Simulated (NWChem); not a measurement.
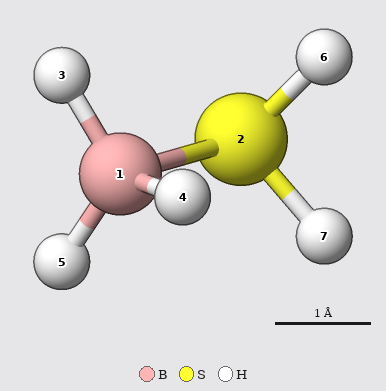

**Figure 1.** The structure as given in the input (ball-and-stick view, seen at a tilt; atoms are numbered from 1 in the order of the input). Bond lengths as drawn: B–H 1.20 to 1.21 Å, B–S 1.98 Å and H–S 1.35 Å.

## Run report: BH5S, single-point calculation

- system: BH5S
- method: CAM-B3LYP/3-21G, RKS, dispersion D3(0) (NWChem 7.3.0)

### Input
```
START bh5s
memory stack 880 mb heap 220 mb global 1100 mb

GEOMETRY units angstrom noautosym nocenter noautoz
  B       -0.534370      -0.451800      -0.497740
  S        0.559830       0.987300       0.297460
  H       -1.631970       0.046100      -0.424940
  H       -0.353170      -1.437900       0.166260
  H       -0.084170      -0.472400      -1.617940
  H        0.277230       0.913500       1.611460
  H        1.766630       0.415200       0.465460
END

BASIS "ao basis" spherical bse
  B library 3-21G
  S library 3-21G
  H library 3-21G
END

DFT
  xc xcamb88 1.00 lyp 0.81 vwn_5 0.19 hfexch 1.00
  cam 0.33 cam_alpha 0.19 cam_beta 0.46
  mult 1
  disp vdw 3
  grid fine
  convergence energy 1e-08
  direct
  maxiter 100
  mulliken
  noprint "final vectors analysis"
END

TASK dft energy
```

Launched with:
```bash
nwchem bh5s.nw > bh5s.out
```

### The program's output
```
Northwest Computational Chemistry Package (NWChem) 7.3.0
             --------------------------------------------------------

           Job information
           ---------------

    nwchem branch   = 7.3.0
    use scalapack   = T
    input           = bh5s.nw
    prefix          = bh5s.
    data base       = ./bh5s.db
    status          = startup
    nproc           =        1

           Memory information
           ------------------

    heap     =     28835838 doubles =      220.0 Mbytes
    stack    =    115343355 doubles =      880.0 Mbytes
    global   =    144179200 doubles =     1100.0 Mbytes (distinct from heap & stack)
    total    =    288358393 doubles =     2200.0 Mbytes
    verify   = yes
    hardfail = no

           Directory information
           ---------------------

  0 permanent = .
  0 scratch   = .

                                NWChem Input Module
                                -------------------

 Scaling coordinates for geometry "geometry" by  1.889725989
 (inverse scale =  0.529177249)

                             Geometry "geometry" -> ""
                             -------------------------

 Output coordinates in angstroms (scale by  1.889725989 to convert to a.u.)

  No.       Tag          Charge          X              Y              Z
 ---- ---------------- ---------- -------------- -------------- --------------
    1 B                    5.0000    -0.53437000    -0.45180000    -0.49774000
    2 S                   16.0000     0.55983000     0.98730000     0.29746000
    3 H                    1.0000    -1.63197000     0.04610000    -0.42494000
    4 H                    1.0000    -0.35317000    -1.43790000     0.16626000
    5 H                    1.0000    -0.08417000    -0.47240000    -1.61794000
    6 H                    1.0000     0.27723000     0.91350000     1.61146000
    7 H                    1.0000     1.76663000     0.41520000     0.46546000

      Atomic Mass
      -----------

      B                 11.009310
      S                 31.972070
      H                  1.007825

 Effective nuclear repulsion energy (a.u.)      54.7452193269

            Nuclear Dipole moment (a.u.)
            ----------------------------
        X                 Y               Z
 ---------------- ---------------- ----------------
    11.8296468940    24.5707842213     4.6694373287

            XYZ format geometry
            -------------------
     7
 geometry
 B                    -0.53437000    -0.45180000    -0.49774000
 S                     0.55983000     0.98730000     0.29746000
 H                    -1.63197000     0.04610000    -0.42494000
 H                    -0.35317000    -1.43790000     0.16626000
 H                    -0.08417000    -0.47240000    -1.61794000
 H                     0.27723000     0.91350000     1.61146000
 H                     1.76663000     0.41520000     0.46546000

 ==============================================================================
                                internuclear distances
 ------------------------------------------------------------------------------
       center one      |      center two      | atomic units |  angstroms
 ------------------------------------------------------------------------------
    2 S                |   1 B                |     3.73221  |     1.97500
    3 H                |   1 B                |     2.28175  |     1.20745
    4 H                |   1 B                |     2.27249  |     1.20255
    5 H                |   1 B                |     2.28176  |     1.20746
    6 H                |   2 S                |     2.54370  |     1.34607
    7 H                |   2 S                |     2.54369  |     1.34606
 ------------------------------------------------------------------------------
                         number of included internuclear distances:          6
 ==============================================================================

 ==============================================================================
                                 internuclear angles
 ------------------------------------------------------------------------------
        center 1       |       center 2       |       center 3       |  degrees
 ------------------------------------------------------------------------------
    2 S                |   1 B                |   3 H                |   100.30
    2 S                |   1 B                |   4 H                |   106.96
    2 S                |   1 B                |   5 H                |   100.33
    3 H                |   1 B                |   4 H                |   116.22
    3 H                |   1 B                |   5 H                |   113.70
    4 H                |   1 B                |   5 H                |   116.24
    1 B                |   2 S                |   6 H                |   103.70
    1 B                |   2 S                |   7 H                |   103.73
    6 H                |   2 S                |   7 H                |    92.47
 ------------------------------------------------------------------------------
                            number of included internuclear angles:          9
 ==============================================================================

                      Basis "ao basis" -> "" (spherical)
                      -----
  [basis functions not shown]

 Summary of "ao basis" -> "" (spherical)
 ------------------------------------------------------------------------------
       Tag                 Description            Shells   Functions and Types
 ---------------- ------------------------------  ------  ---------------------
 B                           3-21G                   5        9   3s2p
 S                           3-21G                   7       13   4s3p
 H                           3-21G                   2        2   2s

                                 NWChem DFT Module
                                 -----------------

 Summary of "ao basis" -> "ao basis" (spherical)
 ------------------------------------------------------------------------------
       Tag                 Description            Shells   Functions and Types
 ---------------- ------------------------------  ------  ---------------------
 B                           3-21G                   5        9   3s2p
 S                           3-21G                   7       13   4s3p
 H                           3-21G                   2        2   2s

  int_init: cando_txs set to always be  F
  Caching 1-el integrals
  itol2e modified to match energy
  convergence criterion.
  tol_rho modified to match energy
  convergence criterion.

            General Information
            -------------------
          SCF calculation type: DFT
          Wavefunction type:  closed shell.
          No. of atoms     :     7
          No. of electrons :    26
           Alpha electrons :    13
            Beta electrons :    13
          Charge           :     0
          Spin multiplicity:     1
          Use of symmetry is: off; symmetry adaption is: off
          Maximum number of iterations: 100
          This is a Direct SCF calculation.
          AO basis - number of functions:    32
                     number of shells:    22
          Convergence on energy requested:  1.00D-08
          Convergence on density requested:  1.00D-05
          Convergence on gradient requested:  5.00D-04

              XC Information
              --------------
                     Hartree-Fock (Exact) Exchange  1.000
                   CAM-Becke88 Exchange Functional  1.000
                      VWN V Correlation Functional  0.190 local
              Lee-Yang-Parr Correlation Functional  0.810

           Range-Separation Parameters
           ---------------------------
           Alpha           :  0.19
           Beta            :  0.46
           Gamma           :  0.33
           Short-Range HF  :     F

             Grid Information
             ----------------
          Grid used for XC integration:  fine
          Radial quadrature: Mura-Knowles
          Angular quadrature: Lebedev.
          Tag              B.-S. Rad. Rad. Pts. Rad. Cut. Ang. Pts.
          ---              ---------- --------- --------- ---------
          B                   0.85       70           8.0       590
          S                   1.00      123           8.0       770
          H                   0.35       60           9.0       590
          Grid pruning is: on
          Number of quadrature shells:   493
          Spatial weights used:  Erf1

          Convergence Information
          -----------------------
          Convergence aids based upon iterative change in
          total energy or number of iterations.
          Levelshifting, if invoked, occurs when the
          HOMO/LUMO gap drops below (HL_TOL):  1.00D-02
          DIIS, if invoked, will attempt to extrapolate
          using up to (NFOCK): 10 stored Fock matrices.

                    Damping( 0%)  Levelshifting(0.5)       DIIS
                  --------------- ------------------- ---------------
          dE  on:    start            ASAP                start
          dE off:    2 iters        100 iters           100 iters

      Screening Tolerance Information
      -------------------------------
          Density screening/tol_rho:  1.00D-11
          AO Gaussian exp screening on grid/accAOfunc:  18
          CD Gaussian exp screening on grid/accCDfunc:  20
          XC Gaussian exp screening on grid/accXCfunc:  20
          Schwarz screening/accCoul:  1.00D-09

      Dispersion Parameters
      ---------------------

             DFT-D3 Model
          s6 scale factor  :        1.000000000000
          s8 scale factor  :        1.217000000000
          sr6 scale factor :        1.378000000000
          sr8 scale factor :        1.000000000000
              vdW contrib  :       -0.001451766134

      Superposition of Atomic Density Guess
      -------------------------------------

 Sum of atomic energies:        -422.41314324

      Non-variational initial energy
      ------------------------------

 Total energy =    -423.226075
 1-e energy   =    -690.488347
 2-e energy   =     212.517053
 HOMO         =      -0.347031
 LUMO         =       0.115023

   Time after variat. SCF:      0.1

     ---------------------------------------------
      Total Density - Mulliken Population Analysis
     ---------------------------------------------

    Atom       Charge   Shell Charges
 -----------   ------   -------------------------------------------------------
    1 B    5     5.60   1.99  0.44  1.27  1.00  0.90
    2 S   16    16.02   2.00  1.96  5.89  0.98  2.39  0.90  1.91
    3 H    1     0.98   0.44  0.53
    4 H    1     0.98   0.45  0.54
    5 H    1     0.98   0.44  0.53
    6 H    1     0.72   0.35  0.37
    7 H    1     0.72   0.35  0.37
   Time prior to 1st pass:      0.1

 Grid_pts file          = ./bh5s.gridpts.0
 Record size in doubles =  12289        No. of grid_pts per rec  =   3070
 Max. records in memory =    137        Max. recs in file   = *********

           Memory utilization after 1st SCF pass:
           Heap Space remaining (MW):        0.00                  62
          Stack Space remaining (MW):      115.34           115342972

   convergence    iter        energy       DeltaE   RMS-Dens  Diis-err    time
 ---------------- ----- ----------------- --------- --------- ---------  ------
 d= 0,ls=0.0,diis     1   -423.7995694332 -4.79D+02  2.34D-02  2.84D-01     0.5
 d= 0,ls=0.0,diis     2   -423.8433202677 -4.38D-02  5.79D-03  1.44D-02     0.9
 d= 0,ls=0.0,diis     3   -423.8454355390 -2.12D-03  1.62D-03  3.35D-03     1.3
 d= 0,ls=0.0,diis     4   -423.8459256574 -4.90D-04  3.36D-04  3.22D-05     1.7
 d= 0,ls=0.0,diis     5   -423.8459336242 -7.97D-06  7.17D-05  1.78D-06     2.0
 d= 0,ls=0.0,diis     6   -423.8459339930 -3.69D-07  1.76D-05  1.99D-07     2.4
 d= 0,ls=0.0,diis     7   -423.8459340294 -3.63D-08  4.25D-06  1.62D-09     2.8
 d= 0,ls=0.0,diis     8   -423.8459340301 -7.20D-10  7.19D-07  3.95D-11     3.2

         Total DFT energy =     -423.845934030075
      One electron energy =     -691.248098270922
           Coulomb energy =      244.152799772061
    Exchange-Corr. energy =      -31.494403092000
 Nuclear repulsion energy =       54.745219326920

    Dispersion correction =       -0.001451766134

 Numeric. integr. density =       26.000001982148

     Total iterative time =      3.1s

     ---------------------------------------------
      Total Density - Mulliken Population Analysis
     ---------------------------------------------

    Atom       Charge   Shell Charges
 -----------   ------   -------------------------------------------------------
    1 B    5     5.43   1.99  0.36  1.37  0.91  0.81
    2 S   16    15.98   2.00  1.96  5.88  1.06  2.58  0.89  1.62
    3 H    1     0.96   0.45  0.51
    4 H    1     0.97   0.45  0.52
    5 H    1     0.96   0.45  0.51
    6 H    1     0.85   0.44  0.41
    7 H    1     0.85   0.44  0.41

     -------------------------------------------
      Total Density - Lowdin Population Analysis
     -------------------------------------------

    Atom       Charge   Shell Charges
 -----------   ------   -------------------------------------------------------
    1 B    5     5.48   1.98  0.39  1.28  0.52  1.31
    2 S   16    15.70   2.00  1.95  5.81  0.93  2.40  0.70  1.91
    3 H    1     1.00   0.45  0.55
    4 H    1     1.01   0.45  0.56
    5 H    1     1.00   0.45  0.55
    6 H    1     0.90   0.44  0.47
    7 H    1     0.90   0.44  0.47

 center of mass
 --------------
 x =   0.47184529 y =   1.02522374 z =   0.16655958

 moments of inertia (a.u.)
 ------------------
         119.526513232400         -54.619750408935         -33.038002401578
         -54.619750408935          96.693929144791         -41.985456117320
         -33.038002401578         -41.985456117320         138.607290245489

     Multipole analysis of the density
     ---------------------------------

     L   x y z        total         alpha         beta         nuclear
     -   - - -        -----         -----         ----         -------
     0   0 0 0     -0.000000    -13.000000    -13.000000     26.000000

     1   1 0 0      1.076461     -5.376593     -5.376593     11.829647
     1   0 1 0      0.631016    -11.969884    -11.969884     24.570784
     1   0 0 1      1.123659     -1.772889     -1.772889      4.669437

     2   2 0 0    -16.069414    -30.238314    -30.238314     44.407214
     2   1 1 0     -0.246548    -20.674338    -20.674338     41.102129
     2   1 0 1      0.314225    -10.617348    -10.617348     21.548920
     2   0 2 0    -19.056512    -45.089831    -45.089831     71.123151
     2   0 1 1      0.908981    -13.819586    -13.819586     28.548154
     2   0 0 2    -16.216241    -22.917052    -22.917052     29.617862

 Task  times  cpu:        3.2s     wall:        3.2s
 Total times  cpu:        3.2s     wall:        3.2s
```

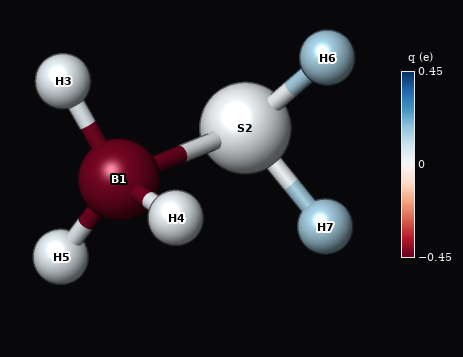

**Figure 2.** Mulliken charges, as the colour of each atom (ball-and-stick view, seen at a tilt; atoms are numbered from 1 in the order of the input). By element: B −0.43, S +0.02 and H +0.03 to +0.15 e.

### Results in brief

| quantity | value |
| --- | --- |
| outcome | converged |
| total energy | −423.845934 hartree |
| dispersion energy | −0.001452 hartree |
| basis functions | 32 |
| dipole moment | 4.27 D |
| hardware | 1 thread of Intel Xeon (Sapphire Rapids), 16 GiB of memory available, shared host |
| wall time | 3.9 s |
| peak memory | 0.12 GiB |
